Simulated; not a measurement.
## GdPd3B: single-point calculation

System: GdPd3B (5 atoms in the cell).
Method: DFT PBE, scalar-relativistic, plane waves, PAW, spin-polarised.

The structure was built on a prototype by a generator; it need not be a known phase. Figures and captions count atoms from 1; the log counts them from 0 in places.

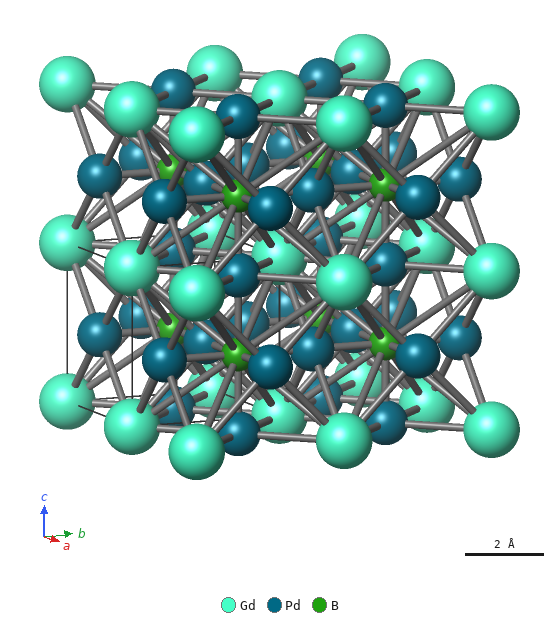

The structure as given in the input (ball-and-stick view of the cell of the calculation, repeated 2 × 2 × 2, seen slightly off an axis). An atom can appear more than once, as a periodic image.

## The input
```yaml
crystal:
  lattice:
    - [4.15977605, 0.0, 0.0]
    - [0.0, 4.15977605, 0.0]
    - [0.0, 0.0, 4.15977605]
  atoms:
    - { symbol: Gd, position: [0.0, 0.0, 0.0], spin: 7.0 }
    - { symbol: Pd, position: [0.0, 0.5, 0.5] }
    - { symbol: Pd, position: [0.5, 0.0, 0.5] }
    - { symbol: Pd, position: [0.5, 0.5, 0.0] }
    - { symbol: B, position: [0.5, 0.5, 0.5] }
basis:
  ecutwfc: 420
kpoints:
  mp_grid: { grid: [4, 4, 4] }
hamiltonian:
  xc: pbe
scf:
  occupations: { method: gaussian, width: 0.1 }
  lower_state_search: "off"
output:
  forces: true
  stress: true
  eigenvalues: true
  populations: true
  hubbard: { sites: [{ species: Gd, l: f }] }
magnetization:
  spin_polarized: true
```

Run on 8 threads of AMD EPYC (Zen 5), 32 GiB of memory available, shared host.

Launched with:
```bash
dft run input.yaml --threads 8 --pin off --max-ram 14336MiB --backend cpu --events-out ev --progress --plain --runs-dir out
```

## Log
```
Gd: projections on atomic orbitals take those of the free atom [Kr 4d10] 4f7 5s2 5p6 5d1 6s2, of charge +0.00 (hamiltonian.pseudopotentials.projection_atoms); the dataset's partial waves leave at most 2.5e-4 of an orbital's norm unspanned inside its sphere
Engine: dft, x86_64-unknown-linux-gnu
Pseudopotentials: kind: paw
Pseudopotential: Gd, paw, valence charge 18, recommended cutoff 420 eV (normal), Gd.paw
Pseudopotential: Pd, paw, valence charge 18, recommended cutoff 420 eV (normal), Pd.paw
Pseudopotential: B, paw, valence charge 3, recommended cutoff 420 eV (normal), B.paw
Functional definition: PBE
  parameter kappa = 0.804
  parameter beta = 0.06672455060314922
  exchange = pbe_x(kappa = kappa, mu = beta*pi^2/3)
  correlation = pbe_c(beta = beta)
Crystal: 5 atoms, lattice volume = 71.980 Å³
Basis set: ecut = 420 eV, 1365 PW (Γ), exchange–correlation on 60×60×60 points (8 copies of the dense FFT grid, shifted against one another)
Bands: 50, of which v1, the nominal top of the filled ones, is band 38 counted from 1 (37 counted from 0)
Symmetry: 48 space group operations
Space group: Pm-3m (ITA 221), of the structure as read, at distance tolerance 4.2e-5 Å
Magnetic group: BNS 221.92 (UNI 1594), of the structure as read, at distance tolerance 4.2e-5 Å
k-points: 10 of 64
Non-local potential: Gd, projectors of the file, l = 0: 3, l = 1: 2, l = 2: 2, l = 3: 3
Non-local potential: Pd, projectors of the file, l = 0: 2, l = 1: 2, l = 2: 2, l = 3: 1
Non-local potential: B, projectors of the file, l = 0: 2, l = 1: 2, l = 2: 1
PAW form: soft (Blöchl's): semilocal exchange-correlation on the pseudo side does not see the compensation charge
PAW one-centre angular grid: Gd, 590 points (default); XC on 64 Gauss nodes
PAW one-centre angular grid: Pd, 590 points (default); XC on 64 Gauss nodes
PAW one-centre angular grid: B, 110 points (default); XC on 64 Gauss nodes
Initial density: superposition of atomic densities (chi_scale 0.1, normalization cell, long waves kept (reshape's long-wave potential 0.00 eV rms))
Starting moments: Σ|m| = 7 μB on 1 of 5 sites
Initial wavefunctions: pseudopotential atomic-orbital guess
Functional: x = pbe(κ = 0.804, μ = 0.2195149727645171), c = pbe(β = 0.06672455060314922)
SCF iter   1: F=—  HF=-30451.664569 eV  |F-HF|=—  |Δ(HF+E_count)|=         —  Δρ=6.04e-1 (↑3.05e-1 ↓6.04e-1)  dr2=8.10e2  dr2_m=2.55e1  M=0.620 μB ∫|m|=1.300 μB  β_m=0.02  ethr=3.10e-3  ⟨swp⟩=6.0  Hψ=3262  notcnv=0  defer=2
Mixer restart at iter 1: flushing history
preconditioner: auto → Kerker (q_TF=auto, 2.747 Å⁻¹)  [metal: Δε(μ)=0.020 eV  Ē_g=9.626 eV  σ=0.100 eV  W_gap=0.11  n_scr=26 (ndim 8)  ℏωp=30.6 eV  f_vac=0.000  D(μ)=5.89/eV (n_scr^D=80)]
spin=Collinear: Kerker preconditioning applied to the charge; magnetization (m = ρ↑ − ρ↓) channel mixes plain (no charge-response kernel on spin).
SCF iter   2: F=—  HF=-30435.184752 eV  |F-HF|=—  |Δ(HF+E_count)|=    1.65e1  Δρ=5.61e-1 (↑2.81e-1 ↓5.61e-1)  dr2=6.99e2  dr2_m=2.21e1  M=0.966 μB ∫|m|=1.210 μB  β_m=0.03  ethr=3.10e-3  ⟨swp⟩=2.2  Hψ=1690  notcnv=0  defer=74
Mixer restart at iter 2: flushing history
SCF iter   3: F=—  HF=-30422.399001 eV  |F-HF|=—  |Δ(HF+E_count)|=    1.28e1  Δρ=3.17e-1 (↑2.38e-1 ↓3.17e-1)  dr2=3.30e2  dr2_m=3.73e0  M=3.123 μB ∫|m|=3.282 μB  β_m=0.04  ethr=3.10e-3  ⟨swp⟩=2.2  Hψ=1588  notcnv=0  defer=79
Mixer restart at iter 3: flushing history
SCF iter   4: F=—  HF=-30416.243587 eV  |F-HF|=—  |Δ(HF+E_count)|=    6.16e0  Δρ=2.09e-1 (↑1.76e-1 ↓2.09e-1)  dr2=4.96e1  dr2_m=1.62e1  M=7.178 μB ∫|m|=7.358 μB  β_m=0.18  ethr=3.10e-3  ⟨swp⟩=2.7  Hψ=1555  notcnv=0  defer=77
Mixer restart at iter 4: flushing history
SCF iter   5: F=—  HF=-30413.970601 eV  |F-HF|=—  |Δ(HF+E_count)|=    2.27e0  Δρ=1.79e-1 (↑1.49e-1 ↓1.79e-1)  dr2=3.77e1  dr2_m=1.15e1  M=7.039 μB ∫|m|=7.193 μB  β_m=0.28  ethr=3.10e-3  ⟨swp⟩=2.5  Hψ=1299  notcnv=0  defer=58
Mixer restart at iter 5: flushing history
SCF iter   6: F=—  HF=-30411.269766 eV  |F-HF|=—  |Δ(HF+E_count)|=    2.70e0  Δρ=1.45e-1 (↑1.15e-1 ↓1.45e-1)  dr2=2.52e1  dr2_m=7.02e0  M=7.073 μB ∫|m|=7.162 μB  β_m=0.35  ethr=3.10e-3  ⟨swp⟩=2.0  Hψ=1580  notcnv=0  defer=58
Mixer restart at iter 6: flushing history
SCF iter   7: F=—  HF=-30408.880573 eV  |F-HF|=—  |Δ(HF+E_count)|=    2.39e0  Δρ=1.08e-1 (↑8.31e-2 ↓1.08e-1)  dr2=1.58e1  dr2_m=3.43e0  M=7.079 μB ∫|m|=7.133 μB  β_m=0.55  ethr=3.10e-3  ⟨swp⟩=2.2  Hψ=1721  notcnv=0  defer=61
Mixer restart at iter 7: flushing history
SCF iter   8: F=—  HF=-30406.840593 eV  |F-HF|=—  |Δ(HF+E_count)|=    2.04e0  Δρ=6.86e-2 (↑4.79e-2 ↓6.86e-2)  dr2=7.03e0  dr2_m=1.05e0  M=7.103 μB ∫|m|=7.131 μB  β_m=0.24  ethr=3.10e-3  ⟨swp⟩=2.1  Hψ=1588  notcnv=0  defer=61
Mixer restart at iter 8: flushing history
spin-set hold released at iteration 8 (site moments contracting): the magnetisation degrees of freedom join the quasi-Newton model from the next iteration; the mixer history was flushed
SCF iter   9: F=—  HF=-30407.287507 eV  |F-HF|=—  |Δ(HF+E_count)|=   4.47e-1  Δρ=5.30e-2 (↑3.40e-2 ↓5.30e-2)  dr2=2.32e0  dr2_m=8.28e-1  M=7.121 μB ∫|m|=7.144 μB  β_m=0.30  ethr=3.10e-3  ⟨swp⟩=2.6  Hψ=1639  notcnv=0  defer=60
SCF iter  10: F=—  HF=-30409.169215 eV  |F-HF|=—  |Δ(HF+E_count)|=    1.88e0  Δρ=1.99e-2 (↑1.55e-2 ↓1.99e-2)  dr2=4.31e-1  dr2_m=8.12e-2  M=7.133 μB ∫|m|=7.147 μB  β_m=0.43  ethr=3.10e-3  ⟨swp⟩=2.5  Hψ=1677  notcnv=0  defer=60
SCF iter  11: F=—  HF=-30409.128539 eV  |F-HF|=—  |Δ(HF+E_count)|=   4.07e-2  Δρ=1.12e-2 (↑4.90e-3 ↓1.12e-2)  dr2=2.11e-1  dr2_m=9.17e-3  M=7.169 μB ∫|m|=7.182 μB  β_m=0.44  ethr=5.75e-4  ⟨swp⟩=2.5  Hψ=1901  notcnv=0  defer=78
SCF iter  12: F=—  HF=-30409.098836 eV  |F-HF|=—  |Δ(HF+E_count)|=   2.97e-2  Δρ=5.57e-3 (↑2.21e-3 ↓5.57e-3)  dr2=5.47e-2  dr2_m=2.37e-3  M=7.152 μB ∫|m|=7.164 μB  β_m=0.72  ethr=2.81e-4  ⟨swp⟩=2.0  Hψ=1109  notcnv=0  defer=78
SCF iter  13: F=—  HF=-30409.082251 eV  |F-HF|=—  |Δ(HF+E_count)|=   1.66e-2  Δρ=1.18e-3 (↑1.18e-3 ↓7.24e-4)  dr2=2.37e-3  dr2_m=2.90e-4  M=7.130 μB ∫|m|=7.140 μB  β_m=0.71  ethr=7.29e-5  ⟨swp⟩=2.0  Hψ=1582  notcnv=0  defer=78
SCF iter  14: F=—  HF=-30409.083501 eV  |F-HF|=—  |Δ(HF+E_count)|=   1.25e-3  Δρ=7.97e-4 (↑4.00e-4 ↓7.97e-4)  dr2=6.58e-4  dr2_m=9.62e-5  M=7.120 μB ∫|m|=7.129 μB  β_m=0.85  ethr=3.16e-6  ⟨swp⟩=2.0  Hψ=1445  notcnv=0  defer=78
SCF iter  15: F=—  HF=-30409.083833 eV  |F-HF|=—  |Δ(HF+E_count)|=   3.32e-4  Δρ=3.67e-4 (↑1.49e-4 ↓3.67e-4)  dr2=1.02e-4  dr2_m=2.90e-5  M=7.119 μB ∫|m|=7.128 μB  β_m=0.93  ethr=8.78e-7  ⟨swp⟩=2.0  Hψ=1550  notcnv=0  defer=78
SCF iter  16: F=—  HF=-30409.083826 eV  |F-HF|=—  |Δ(HF+E_count)|=   7.52e-6  Δρ=7.06e-5 (↑3.52e-5 ↓7.06e-5)  dr2=1.05e-5  dr2_m=6.23e-7  M=7.118 μB ∫|m|=7.126 μB  β_m=0.96  ethr=1.36e-7  ⟨swp⟩=2.0  Hψ=1433  notcnv=0  defer=78
SCF iter  17: F=—  HF=-30409.083896 eV  |F-HF|=—  |Δ(HF+E_count)|=   7.02e-5  Δρ=1.21e-5 (↑1.13e-5 ↓1.21e-5)  dr2=5.56e-7  dr2_m=9.41e-10  M=7.118 μB ∫|m|=7.127 μB  β_m=0.98  ethr=1.40e-8  ⟨swp⟩=1.6  Hψ=1237  notcnv=0  defer=78
iter 18 met the thresholds in force, and the SCF goes on: an eigenvalue changes by 1.55 meV, over its tolerance of 0.50 meV (output.eigenvalues, Limitations)
SCF iter  18: F=-30409.083896 eV  HF=-30409.083896 eV  |F-HF|=6.41e-8  |Δ(HF+E_count)|=   7.56e-8  Δρ=7.56e-6 (↑2.51e-6 ↓7.56e-6)  dr2=8.22e-8  dr2_m=6.60e-9  M=7.118 μB ∫|m|=7.127 μB  β_m=0.99  ethr=1.33e-10  ⟨swp⟩=9.9  Hψ=4730  notcnv=0
SCF iter  19: F=-30409.083896 eV  HF=-30409.083896 eV  |F-HF|=8.65e-9  |Δ(HF+E_count)|=   7.76e-9  Δρ=1.81e-6 (↑1.81e-6 ↓1.66e-6)  dr2=7.62e-9  dr2_m=1.26e-10  M=7.118 μB ∫|m|=7.127 μB  ethr=1.10e-10  ⟨swp⟩=2.1  Hψ=2949  notcnv=0
SCF 1 converged in 19 iterations: F = -30409.083896 eV  dr2 = 7.62e-9
  greatest PAW one-centre occupation: 1.000 electrons in one spin orbital (limit 2), on the Gd atom at site 0 (counted from 0), in its partial waves of l = 0
```

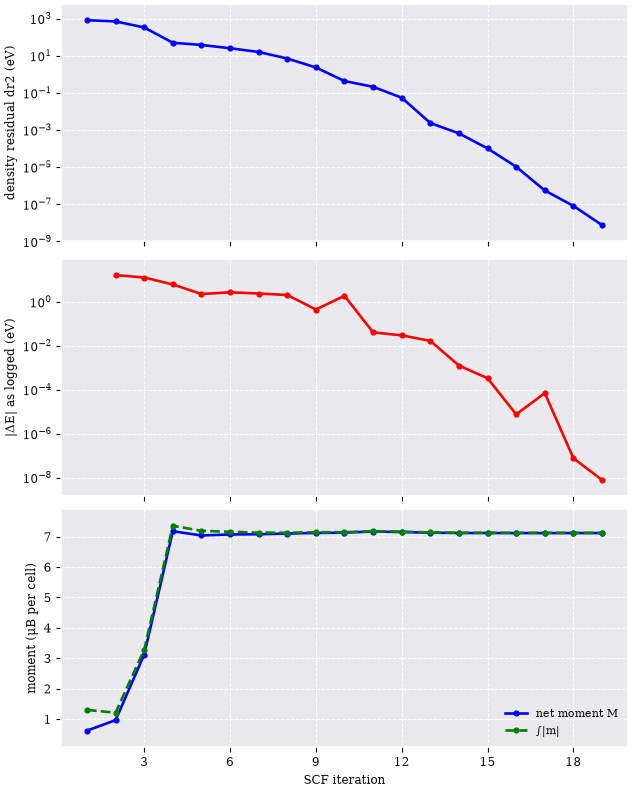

Convergence of the self-consistent field: density residual dr2, size of the energy change and magnetic moment against the SCF iteration. The residual falls at every step. The net moment goes from 0.6 to 7.1 μB per cell.

```
SCF converged after 19 iterations
an eigenvalue changed by more than its tolerance at an iteration that met the thresholds in force, so the SCF went on 1 time: the last check found none over its tolerance
Magnetization: 7.1180 μB (41.0590 up, 33.9410 down)
Absolute magnetization: 7.1289 μB (∫|ρ↑−ρ↓|, with the PAW one-centre terms)
Spin contamination: 0.0371 ħ² per cell (⟨S²⟩ above its minimum at these occupations)
Per-site moments (μB) at R_I (Å): [(6.912102061975769, 1.2133299144336112), (0.019028810642768276, 0.8579538103125), (0.019028810642768783, 0.8579538103125), (0.01902881064276781, 0.8579538103125), (0.00638550155215149, 0.8579538103125)]
Free energy (F): -30409.083896 eV
Harris-Foulkes:  -30409.083896 eV  (|F-HF|=8.65e-9)
Internal energy: -30409.066533 eV  (E = F + TS)
E sigma→0 (E₀):  -30409.075214 eV
Entropy (-TS):   -0.017363 eV (-3.473 meV/atom)
Fermi energy:    20.000244 eV
--- Per-component energies (eV) ---
  E_band       = -331.759330
  E_kinetic    = 2007.087160
  E_local      = -7295.173164  (includes V_loc(G=0)·N_el)
  E_nonlocal   = 950.531093
  E_hartree    = 3019.661801
  E_xc         = -778.877665
  E_vxc        = -936.010412  (∫ρ·V_xc dr)
  E_paw        = -17779.897836  (= ΣΔE_a)
  E_vpaw       = -1097.526831  (= ΣTr[D̂ρ^β])
  E_aug_tail   = 0.000688  (compensation charges beyond the density's cutoff)
  E_ewald      = -10532.398610
  E_smearing   = -0.017363  (= −TS)
  E_closure    = -0.000000  (closes the sum)
  Σ components = -30409.083896   (vs F -30409.083896, Δ=0.00e0)
--- Forces (eV/Å), atoms counted from 1 ---
  atom   1  Gd    -0.00000000     0.00000000     0.00000000
  atom   2  Pd     0.00000000     0.00000000     0.00000000
  atom   3  Pd     0.00000000    -0.00000000    -0.00000000
  atom   4  Pd     0.00000000     0.00000000     0.00000000
  atom   5  B      0.00000000     0.00000000     0.00000000
  max |Σ_I F_I| component: 2.09e-28 eV/Å
--- Stress (GPa, compression-positive) ---
       22.837233       0.000000       0.000000
        0.000000      22.837233       0.000000
        0.000000       0.000000      22.837233
  P = ⅓ Tr σ = 22.8372 GPa (228.372 kbar)
--- Band table (eV; the first three rows and the last of 20) ---
  k-point 0 ↑: bands = ["-65.4065", "-65.3836", "-65.3836", "-31.3634", "-31.3634", "-31.3634", "-31.0353", "-31.0353", "-31.0353", "-31.0312", "-31.0312", "-31.0312", "-25.0630", "-2.5356", "-2.5356", "-2.5356", "8.9015", "13.5055", "14.1739", "14.1739", "14.1739", "14.2134", "14.2134", "15.5164", "15.5164", "15.5164", "15.5210", "15.5219", "15.5219", "15.5219", "16.3527", "16.3527", "16.3527", "16.8231", "16.8231", "18.1160", "18.1965", "18.1965", "18.1965", "18.3455", "18.3455", "18.3455", "22.0022", "22.0022", "24.7748", "24.7748", "24.7748", "26.5382", "27.1581", "27.1581"]
  k-point 1 ↑: bands = ["-65.4036", "-65.3865", "-65.3835", "-31.3594", "-31.3594", "-31.3551", "-31.0452", "-31.0378", "-31.0378", "-31.0327", "-31.0327", "-31.0318", "-25.0587", "-2.6112", "-2.5424", "-2.5424", "9.3543", "14.0309", "14.3263", "14.4223", "14.4223", "14.5503", "14.6335", "15.1739", "15.4700", "15.4700", "15.4935", "15.4996", "15.4996", "15.5458", "15.5751", "16.1260", "16.4675", "16.4675", "16.8713", "16.8713", "16.8781", "17.7870", "17.8563", "18.1973", "19.8253", "19.8253", "21.8047", "22.8561", "23.3077", "23.3077", "24.6263", "26.1493", "26.7267", "26.8843"]
  k-point 2 ↑: bands = ["-65.3988", "-65.3913", "-65.3835", "-31.3552", "-31.3552", "-31.3463", "-31.0557", "-31.0416", "-31.0416", "-31.0331", "-31.0331", "-31.0324", "-25.0544", "-2.6851", "-2.5493", "-2.5493", "9.9930", "13.6822", "14.5169", "14.9001", "14.9181", "14.9216", "14.9216", "15.2855", "15.2855", "15.3232", "15.3717", "15.4468", "15.4468", "15.6331", "15.6713", "15.7602", "15.8801", "15.8801", "16.8924", "16.9870", "17.0438", "17.0438", "17.3112", "18.1981", "20.2433", "20.2433", "21.5670", "22.6966", "22.6966", "23.2324", "24.4930", "25.7521", "25.9925", "26.3990"]
  k-point 9 ↓: bands = ["-65.3735", "-65.3735", "-65.3735", "-31.4593", "-31.2631", "-31.2631", "-31.0837", "-31.0837", "-31.0837", "-30.9653", "-30.9653", "-30.9653", "-22.0092", "-0.4482", "-0.4482", "-0.4482", "12.3842", "12.3842", "12.3842", "13.0394", "14.7488", "15.5079", "15.5079", "15.5079", "15.8754", "15.8754", "15.8754", "16.8409", "16.8409", "18.0494", "18.0494", "18.0494", "20.4878", "20.4878", "20.4878", "20.5280", "20.5280", "20.5280", "20.6770", "20.6770", "20.6770", "20.7141", "21.2627", "21.2627", "21.2627", "25.5594", "25.5594", "27.1781", "27.1781", "27.1781"]
--- Löwdin populations: 5 sites ---
  site symbol       q [e]    m [muB]
     0     Gd     18.3640     7.0102
     1     Pd     17.1530     0.0181
     2     Pd     17.1530     0.0181
     3     Pd     17.1530     0.0181
     4      B      4.6045     0.0324
  spilling = 0.007632 (of n_electrons = 75.000000)
--- Occupation matrices: 1 shell (Löwdin-built; ε = 2.00e-2, provisional) ---
  Gd0 f_4F: site group Oh (m-3m)
  Gd0 f_4F up     Tr n = 6.9966  λ = 0.999 0.999 0.999 1.000 1.000 1.000 1.000  [7× z3 0.14 (T1u 0.43) T1u(0.43)]
  Gd0 f_4F dn     Tr n = 0.1580  λ = 0.007 0.018 0.018 0.018 0.033 0.033 0.033  [7× z3 0.14 (T1u 0.43) T1u(0.43)]
  Tr n, λ and their labels are of the run-group-symmetrised matrices; stabiliser: 48 of 96 elements of G0×{1,Θ} (closed), max defect 4.1e-15 at τ = 4.2e-3
```

## File populations.tsv
```
# site	symbol	l	j	q_up	q_dn
# orbitals = lowdin
# n_electrons = 75.000000
# spilling = 0.007632
# projection_atom_Gd: [Kr 4d10] 4f7 5s2 5p6 5d1 6s2
0	Gd	0_5S	-	0.990795	0.992368
0	Gd	0_6S	-	0.497733	0.485017
0	Gd	1_5P	-	2.996634	2.992100
0	Gd	2_5D	-	1.205332	1.049474
0	Gd	3_4F	-	6.996610	0.157985
1	Pd	0_4S	-	0.993455	0.992750
1	Pd	1_4P	-	2.990858	2.990279
1	Pd	2_4D	-	4.601261	4.584413
2	Pd	0_4S	-	0.993455	0.992750
2	Pd	1_4P	-	2.990858	2.990279
2	Pd	2_4D	-	4.601261	4.584413
3	Pd	0_4S	-	0.993455	0.992750
3	Pd	1_4P	-	2.990858	2.990279
3	Pd	2_4D	-	4.601261	4.584413
4	B	0_2S	-	0.691832	0.696668
4	B	1_2P	-	1.626605	1.589397
```

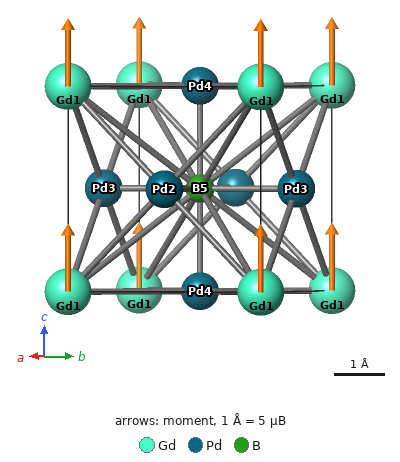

Magnetic moments of the sites as orange arrows (ball-and-stick view of the cell of the calculation, seen at an oblique angle; atoms are numbered from 1 in the order of the input); small moments hardly show. The run is collinear, so the axis drawn is arbitrary. Site moments: Gd1 (6.91 μB). They are counted near the atoms and needn't add up to the moment of the cell.

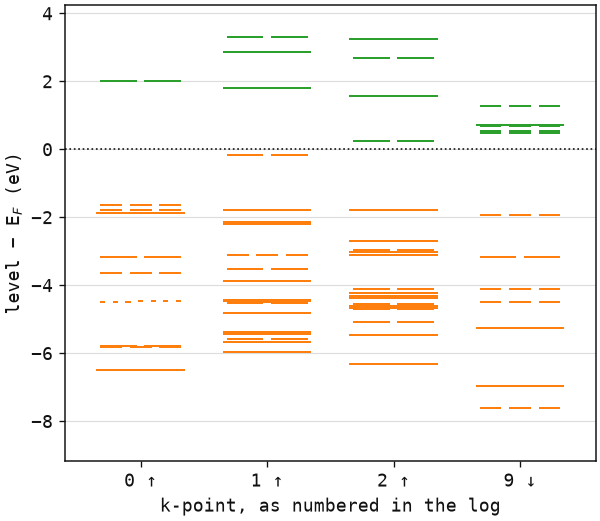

Kohn–Sham levels near the Fermi level (dotted) at the few k-points that the log prints; levels within 0.02 eV of each other stand side by side. The system is metallic on the full mesh.

## Summary

- outcome: converged
- space group (tolerance 0.01 Å): Pm-3m (221)
- electrons treated: 75
- free energy: −30409.0839 eV
- Fermi energy: 20.000 eV
- gap on the k-point mesh: none (metallic)
- net moment of the cell: 7.12 μB
- integrated absolute moment: 7.13 μB
- pressure: 22.84 GPa
- largest force (length of the vector): under 0.001 eV/Å
- wall time: 0.81 s (CPU time 4.6 s)
- peak memory: 0.54 GiB

The electronic state found may not be the lowest one. The cell is under a pressure of 23 GPa at this level, so it is not at its equilibrium volume.
